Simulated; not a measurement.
## Electronic structure of CH7AlO4 in real space

| atom | x (Å) | y (Å) | z (Å) |
| --- | --- | --- | --- |
| C | -1.0371 | -2.2146 | -0.7300 |
| Al | 0.1757 | -0.2348 | 1.1156 |
| O | -1.0526 | -0.8632 | -0.2787 |
| O | -1.2704 | 0.4210 | 1.8292 |
| O | 0.7390 | -1.7464 | 1.7185 |
| O | 1.3957 | 0.7782 | 0.4615 |
| H | -0.1772 | -2.3175 | -1.4032 |
| H | -1.9575 | -2.4281 | -1.2915 |
| H | -0.9113 | -2.9063 | 0.1149 |
| H | -1.8559 | -0.6469 | 0.2333 |
| H | -1.3545 | 0.7138 | 2.7360 |
| H | 1.6767 | -1.9366 | 1.7619 |
| H | 1.2222 | 1.6796 | 0.1893 |

Geometry: PBE0-D4/def2-SVP.

All numbers below come from an electronic-structure code, isolated molecule in a Gaussian basis; Kohn-Sham density functional theory, functional PBE0.

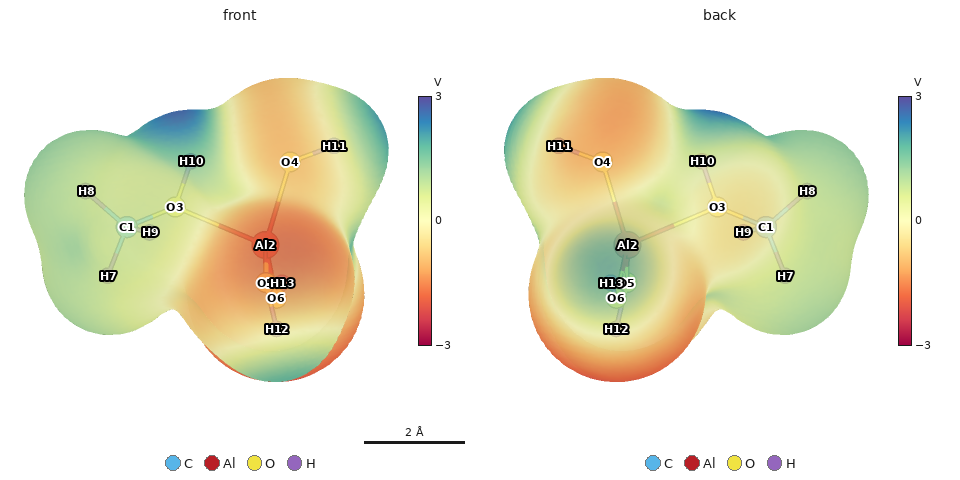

Figure 1. The molecular electrostatic potential painted on the density surface at 0.002 e/bohr³, seen from the front and from behind; the colour scale runs from red (negative) to blue (positive).

> Which sites attract a positive test charge, and which a negative one?

A positive charge is drawn to the negative regions and a negative charge to the positive ones. The most negative region (about −1.9 V, or −44 kcal/mol for a unit charge) lies over O6, the most positive (about +2.6 V, or +60 kcal/mol for a unit charge) over H10. O6 is a likely acceptor of a hydrogen bond.

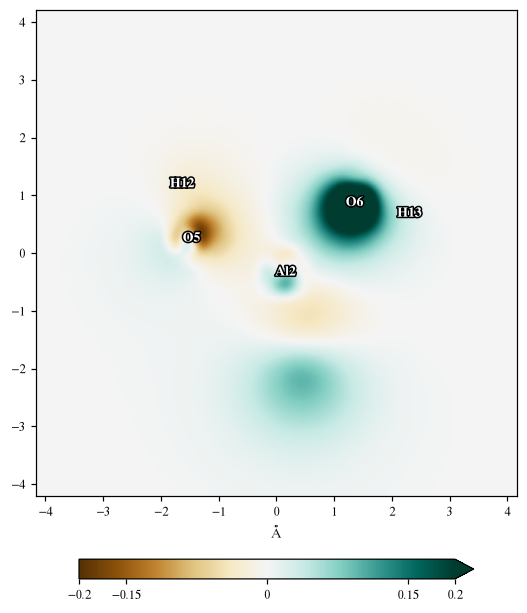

Figure 2. The HOMO−1 on the plane of atoms Al2, O5 and H12 (values in Å⁻³ᐟ²; the overall sign is arbitrary).

> What is the character of this orbital?

By Hirshfeld shares it lies mainly on O5 (about 35 %), O6 (about 35 %) and O4 (about 15 %); largely a combination of lone pairs on O5, O6 and O4. Its energy is −8.53 eV.

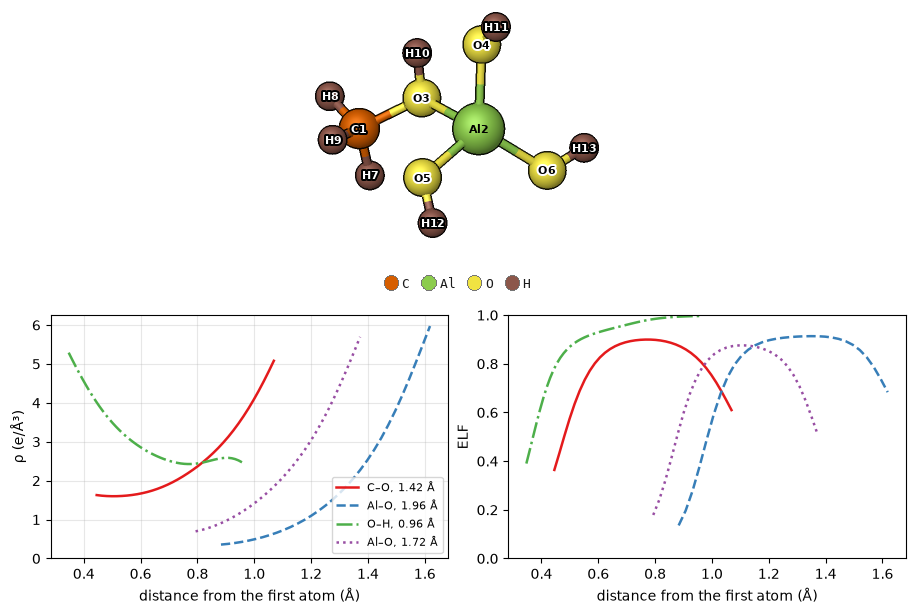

Figure 3. Total electron density and electron localisation function along straight lines between neighbouring atoms. The curves leave out the atomic cores. The structure is drawn too.

> What can be read from the curves?

C–O (1.42 Å): ρ at the midpoint is about 2 e/Å³, with its minimum of 1.6 e/Å³ about 0.5 Å from C; the ELF peaks at about 0.90 between the atoms; a shared but strongly polarised pair.
Al–O (1.96 Å): the density is about 0.46 e/Å³ at the midpoint; the ELF peaks at about 0.90 in the valence shell of O, 0.6 Å from its nucleus, and is about 0.50 at the midpoint.
O–H (0.96 Å): ρ is about 3.7 e/Å³ halfway; the ELF climbs to about 1 towards the hydrogen, as it does in any bond to H (a covalent bond by its length).
Al–O (1.72 Å): ρ is about 0.83 e/Å³ halfway; the ELF peaks at about 0.90 in the valence shell of O, 0.6 Å from its nucleus, and is about 0.40 at the midpoint.

Timing: the run behind this (13 atoms in its input) took 4.2 s (wall time) on 2 threads of Intel Xeon 6975P-C (Granite Rapids). The command was `dft run input.yaml --threads 2 --pin off --max-ram 5220MiB --events-out events.jsonl --progress --plain --runs-dir runs`. The host was shared, so the time is rough. The program was a development build.
